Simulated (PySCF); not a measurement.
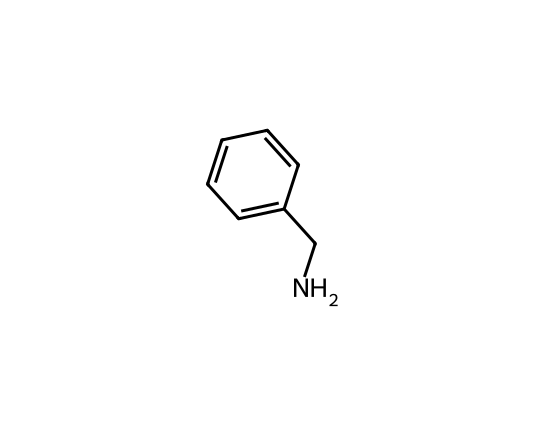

Simulated data, not a measurement (program: PySCF).

2D structure.

Question: Give its SMILES.

Answer: NCc1ccccc1

Question: Give the formula, hydrogens included.

Answer: C7H9N.

Question: An optimisation with PBE0-D3(BJ)/def2-SVP gave a structure of which point group?

Answer: Cs. Other conformers may differ.

The PBE0-D3(BJ)/def2-SVP geometry optimisation behind this (17 atoms in its input) took 46 s (wall time) on one thread (processor not recorded).
